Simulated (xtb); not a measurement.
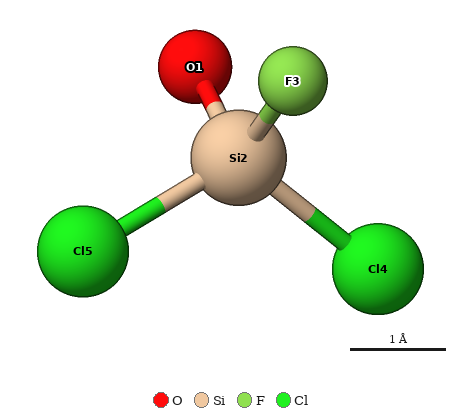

Fig. 1: The starting structure (ball-and-stick view, seen at a tilt; atoms are numbered from 1 in the order of the input). Bond lengths as drawn: Cl–Si 2.01 Å, F–Si 1.57 Å and O–Si 1.64 Å.

# Run report: SiCl₂OF, geometry relaxation (part 1 of 2)

- system: SiCl₂OF, multiplicity 2
- method: GFN-FF, ALPB solvent ch2cl2 (xtb 6.7.1)

The input holds or restrains some coordinates. The geometry comes from this level: PBE0-D4/def2-TZVP.

## Output
```
* xtb version 6.7.1
   ID    Z sym.   atoms
    1    8 O      1
    2   14 Si     2
    3    9 F      3
    4   17 Cl     4, 5
constraining angle 1 2 3 to  123.3000000°, actual value:  113.3176211°

           -------------------------------------------------
          |                Calculation Setup                |
           -------------------------------------------------

          program call               : xtb coord --gfnff -I input.inp --wbo --opt vtight --alpb ch2cl2 reference --parallel 1
          coordinate file            : coord
          omp threads                :                     1

          charge from .CHRG file: 0

          ==================== Thresholds ====================
          CN  :   150.00000
          rep :   500.00000
          disp:  2500.00000
          HB1 :   250.00000
          HB2 :   450.00000

          Pauling EN used:
          Z : 8  EN :  3.44
          Z : 9  EN :  3.98
          Z :14  EN :  1.90
          Z :17  EN :  3.16
          electric field strengths (au): 0.000

           -------------------------------------------------
          |           Force Field Initialization            |
           -------------------------------------------------

          distances ...
          ----------------------------------------
          generating topology and atomic info file ...
          pair mat ...
          computing topology distances matrix with Floyd-Warshall algo ...
          making topology EEQ charges ...
          #fragments for EEQ constrain: 1
          ----------------------------------------
          generating topology and atomic info file ...
          pair mat ...
          computing topology distances matrix with Floyd-Warshall algo ...
          making topology EEQ charges ...
          #fragments for EEQ constrain: 1
          rings ...
          # BATM   0
          # H in HB   0

  atom   neighbors  erfCN metchar sp-hybrid imet pi  qest     coordinates
    1  O       1    0.98   0.00         2    0    0  -0.342    2.277498   -2.118194    0.663294
    2  Si      4    3.49   0.00         3    0    0   0.546    0.003779   -0.070487    0.135871
    3  F       1    0.98   0.00         0    0    0  -0.236   -1.784846    0.331647    2.477620
    4  Cl      1    0.98   0.00         0    0    0   0.016   -2.057156   -1.541639   -2.699474
    5  Cl      1    0.98   0.00         0    0    0   0.016    1.654833    3.259778   -0.655735

          #atoms :   5
          #bonds :   4
          #angl  :   6
          #tors  :   0
          #nmol  :   1
          #optfrag :   1
           -------------------------------------------------
          |                   G F N - F F                   |
          |          A general generic force-field          |
          |                  Version 1.0.3                  |
           -------------------------------------------------
      * Solvation model:               ALPB
        Solvent                        ch2cl2
        Parameter file                 internal GFN-FF/ALPB
        Dielectric constant                8.9300E+00
        Reference state                gsolv=reference [X=1]
        Free energy shift                  2.6920E-03 Eh       1.6892E+00 kcal/mol
        Temperature                        2.9815E+02 K
        Density                            1.3300E+00 kg/L
        Solvent mass                       8.4930E+01 g/mol
        Interaction kernel             P16
        Born radius scaling (c1)           1.6950E+00
        Born radii integrator          GBOBC
        Born offset                        0.0000E+00 a0       0.0000E+00 AA
        H-bond correction              false
        Ion screening                  false
        Surface tension                    1.0000E-05 Eh       1.5569E+01 dyn/cm
        Grid points                               974 per atom
          Number of HB bonds (bound hydrogen)     0
          Number of HB bonds (unbound hydrogen)   0
          Number of XB bonds                      0

 E+G (total)                   0 d,  0 h,  0 min,  0.001 sec
 distance/D3 list               ...        0 min,  0.000 sec (  0.403%)
 non bonded repulsion           ...        0 min,  0.000 sec (  3.754%)
 dCN                            ...        0 min,  0.000 sec (  1.243%)
 EEQ energy and q               ...        0 min,  0.000 sec (  5.240%)
 D3                             ...        0 min,  0.000 sec (  3.533%)
 EEQ gradient                   ...        0 min,  0.000 sec (  7.640%)
 bonds                          ...        0 min,  0.000 sec (  2.811%)
 bend and torsion               ...        0 min,  0.000 sec (  1.684%)
 bonded ATM                     ...        0 min,  0.000 sec (  0.255%)
 HB/XB (incl list setup)        ...        0 min,  0.000 sec (  4.231%)
 GBSA                           ...        0 min,  0.000 sec ( 68.926%)

         :::::::::::::::::::::::::::::::::::::::::::::::::::::
         ::                     SUMMARY                     ::
         :::::::::::::::::::::::::::::::::::::::::::::::::::::
         :: total energy              -0.329697943705 Eh    ::
         :: total w/o Gsolv           -0.321955492008 Eh    ::
         :: total w/o Gsasa/hb        -0.324685268808 Eh    ::
         :: gradient norm              0.188145268989 Eh/a0 ::
         ::.................................................::
         :: bond energy               -0.293772216481 Eh    ::
         :: angle energy               0.015351457079 Eh    ::
         :: torsion energy             0.000000000000 Eh    ::
         :: repulsion energy           0.038934838145 Eh    ::
         :: electrostat energy        -0.094715623074 Eh    ::
         :: dispersion energy         -0.002931188934 Eh    ::
         :: HB energy                  0.000000000000 Eh    ::
         :: XB energy                  0.000000000000 Eh    ::
         :: bonded atm energy          0.000000000000 Eh    ::
         :: external energy            0.000000000000 Eh    ::
         :: -> Gsolv                  -0.007742451698 Eh    ::
         ::    -> Gborn               -0.002729776800 Eh    ::
         ::    -> Gsasa               -0.007704659773 Eh    ::
         ::    -> Ghb                  0.000000000000 Eh    ::
         ::    -> Gshift               0.002691984876 Eh    ::
         :: add. restraining           0.015177241258 Eh    ::
         :: total charge              -0.000000000000 e     ::
         :::::::::::::::::::::::::::::::::::::::::::::::::::::

      -----------------------------------------------------------
     |                   =====================                   |
     |                        A N C O P T                        |
     |                   =====================                   |
     |               Approximate Normal Coordinate               |
     |                Rational Function Optimizer                |
      -----------------------------------------------------------
      -----------------------------------------------------------
     |                   =====================                   |
     |                        A N C O P T                        |
     |                   =====================                   |
     |               Approximate Normal Coordinate               |
     |                Rational Function Optimizer                |
      -----------------------------------------------------------

          ...................................................
          :                      SETUP                      :
          :.................................................:
          :   optimization level         verytight          :
          :   max. optcycles                   200          :
          :   ANC micro-cycles                   5          :
          :   degrees of freedom                 9          :
          :.................................................:
          :   RF solver                   davidson          :
          :   write xtbopt.log                true          :
          :   linear?                        false          :
          :   energy convergence         0.1000000E-06 Eh   :
          :   grad. convergence          0.2000000E-03 Eh/α :
          :   maxmium RF displ.          1.0000000          :
          :   Hlow (freq-cutoff)         0.1000000E-01      :
          :   Hmax (freq-cutoff)         5.0000000          :
          :   S6 in model hess.         20.0000000          :
          ...................................................

generating ANC from exact Hessian ...
Using GFN-FF Lindh-Hessian
 Shifting diagonal of input Hessian by    0.0000000000000000
 Lowest  eigenvalues of input Hessian
    0.000000    0.000000    0.000000    0.000000    0.000000    0.000000
    0.022783    0.061999    0.078551    0.122258    0.227512    0.635850
    0.673891    1.805151    2.248552
 Highest eigenvalues
    0.122258    0.227512    0.635850    0.673891    1.805151    2.248552

........................................................................
.............................. CYCLE    1 ..............................
........................................................................
     iter. time                 ...        0 min,  0.000 sec
 * total energy  :    -0.3296979 Eh     change        0.0000000E+00 Eh
   gradient norm :     0.1881440 Eh/α   predicted     0.0000000E+00 (   0.00%)
   displ. norm   :     0.3257310 α      lambda       -0.2968955E-01
   maximum displ.:     0.2785087 α      in ANC's #1, #7, #5, ...

........................................................................
.............................. CYCLE    2 ..............................
........................................................................
     iter. time                 ...        0 min,  0.000 sec
 * total energy  :    -0.3495449 Eh     change       -0.1984701E-01 Eh
   gradient norm :     0.0831256 Eh/α   predicted    -0.1641982E-01 ( -17.27%)
   displ. norm   :     0.1259740 α      lambda       -0.8241482E-02
   maximum displ.:     0.0813842 α      in ANC's #8, #7, #1, ...

........................................................................
.............................. CYCLE    3 ..............................
........................................................................
     iter. time                 ...        0 min,  0.000 sec
 * total energy  :    -0.3537896 Eh     change       -0.4244658E-02 Eh
   gradient norm :     0.0141702 Eh/α   predicted    -0.4186137E-02 (  -1.38%)
   displ. norm   :     0.0318298 α      lambda       -0.1783585E-03
   maximum displ.:     0.0271658 α      in ANC's #1, #5, #8, ...

........................................................................
.............................. CYCLE    4 ..............................
........................................................................
     iter. time                 ...        0 min,  0.000 sec
 * total energy  :    -0.3539204 Eh     change       -0.1307812E-03 Eh
   gradient norm :     0.0080334 Eh/α   predicted    -0.8927089E-04 ( -31.74%)
   displ. norm   :     0.0233693 α      lambda       -0.1198296E-03
   maximum displ.:     0.0153698 α      in ANC's #5, #3, #7, ...

........................................................................
.............................. CYCLE    5 ..............................
........................................................................
     iter. time                 ...        0 min,  0.000 sec
 * total energy  :    -0.3539824 Eh     change       -0.6197154E-04 Eh
   gradient norm :     0.0011837 Eh/α   predicted    -0.5994589E-04 (  -3.27%)
   displ. norm   :     0.0059551 α      lambda       -0.2465905E-05
   maximum displ.:     0.0051163 α      in ANC's #3, #5, #7, ...
 * RMSD in coord.:     0.1585411 α      energy gain  -0.2428442E-01 Eh

generating ANC from exact Hessian ...
Using GFN-FF Lindh-Hessian
 Shifting diagonal of input Hessian by    1.3369512523491237E-004
 Lowest  eigenvalues of input Hessian
    0.000000    0.000000    0.000000    0.000000    0.000000    0.000000
    0.010000    0.049627    0.064613    0.066047    0.166412    0.378803
    0.772778    2.013226    2.453523
 Highest eigenvalues
    0.066047    0.166412    0.378803    0.772778    2.013226    2.453523
```

Cost: the xtb run behind this (5 atoms in its input) needed 0.06 s on one thread of Intel Xeon Platinum 8259CL (Skylake/Cascade Lake). Command: `xtb coord --gfnff -I input.inp --wbo --opt vtight --alpb ch2cl2 reference --parallel 1 > xtb.out 2> xtb.err`. The host was shared, so the time is rough.
